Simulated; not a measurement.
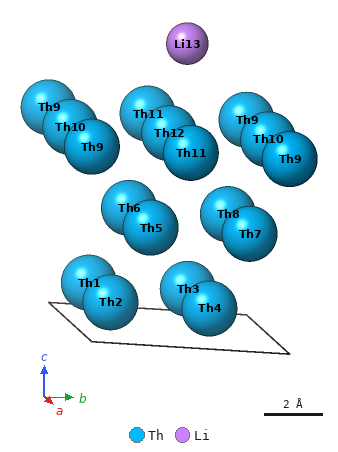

A slab of composition LiTh$_{12}$, before the constrained relaxation. The picture is a spheres-only view of the cell of the calculation, outlined in the plane, without the vacuum, seen slightly off an axis.

It is Li on Th(111), set down by a guess. The run was meant to prepare an end point of a later path (adatom hop) calculation, from a guessed geometry; whether the relaxed structure still is that end point isn't judged here. 4 atoms are held fixed.

Method: DFT PBE, scalar-relativistic, plane waves, PAW.

The input:
```yaml
crystal:
  lattice:
    - [7.184205, 0.0, 0.0]
    - [3.592102, 6.221704, 0.0]
    - [0.0, 0.0, 18.865879]
  atoms:
    - { symbol: Th, position: [0.1666667, 0.1666667, 0.0530057] }
    - { symbol: Th, position: [0.6666667, 0.1666667, 0.0530057] }
    - { symbol: Th, position: [0.1666667, 0.6666667, 0.0530057] }
    - { symbol: Th, position: [0.6666667, 0.6666667, 0.0530057] }
    - { symbol: Th, position: [-0.1666667, 0.3333333, 0.2084684] }
    - { symbol: Th, position: [0.3333333, 0.3333333, 0.2084684] }
    - { symbol: Th, position: [-0.1666667, 0.8333333, 0.2084684] }
    - { symbol: Th, position: [0.3333333, 0.8333333, 0.2084684] }
    - { symbol: Th, position: [0.0, 0.0, 0.363931] }
    - { symbol: Th, position: [0.5, 0.0, 0.363931] }
    - { symbol: Th, position: [0.0, 0.5, 0.363931] }
    - { symbol: Th, position: [0.5, 0.5, 0.363931] }
    - { symbol: Li, position: [0.1791249, 0.661699, 0.511287] }
basis:
  ecutwfc: 420.0
kpoints:
  mp_grid: { grid: [4, 4, 1] }
hamiltonian:
  xc: pbe
scf:
  occupations: { method: gaussian, width: 0.15 }
  lower_state_search: "off"
relax:
  f_tol: 0.03
  max_steps: 60
  adjacent_minimum: "off"
  constraints: [{ sites: [0, 1, 2, 3] }]
output:
  write_density: true
  write_potential: true
  elf: true
  volumetric_format: npy
```

Command:
```bash
dft run input.yaml --threads 4 --pin off --max-ram 10240MiB --backend cpu --events-out ev --progress --plain --runs-dir out
```

> Where does the constrained relaxation end?

Li13 moves most: 0.35 Å along the normal (−c). By element the largest moves are Li 0.35 Å, Th 0.28 Å. The lattice vectors keep their values. Near-neighbour distances that change, for instance: Th1–Th5 3.592 → 3.460 Å, Th1–Th6 3.592 → 3.475 Å, Th2–Th6 3.592 → 3.476 Å, Th6–Th11 3.592 → 3.489 Å. The energy falls by 0.166 eV per cell of the calculation in 2 accepted moves (3 points after the start). Largest force component left free by the constraints: 0.3 eV/Å at the start, 0.027 eV/Å at the end. 1 step only repeated the SCF at the same geometry.

Final geometry:

```xyz
13
Lattice="7.1842 0.0000 0.0000 3.5921 6.2217 0.0000 0.0000 0.0000 18.8659" Properties=species:S:1:pos:R:3 pbc="T T T"
Th    1.7961    1.0370    1.0000
Th    5.3882    1.0370    1.0000
Th    3.5921    4.1478    1.0000
Th    7.1842    4.1478    1.0000
Th    7.1879    2.0723    3.7720
Th    3.5906    2.0472    3.7988
Th    8.9569    5.1980    3.8036
Th    5.4105    5.1992    3.7981
Th    3.5929    6.2084    6.5985
Th    3.5882    0.0016    6.7594
Th    1.8088    3.1173    6.6006
Th    5.3825    3.1142    6.5848
Li    3.6430    4.1263    9.2973
```

After the run, drawn alike:

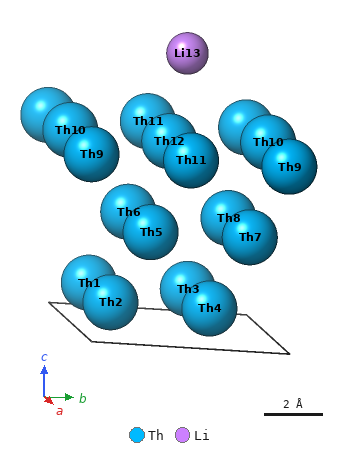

Limits of the set-up: the periodic images lie only 7.2 Å apart, so the values are limited by the cell's size.

The PBE relaxation behind this (13 atoms in its input) took 46 s on 4 threads of Intel Xeon 6975P-C (Granite Rapids), with a peak memory of 2.2 GiB. The host was shared, so the time is rough. The program was a development build.
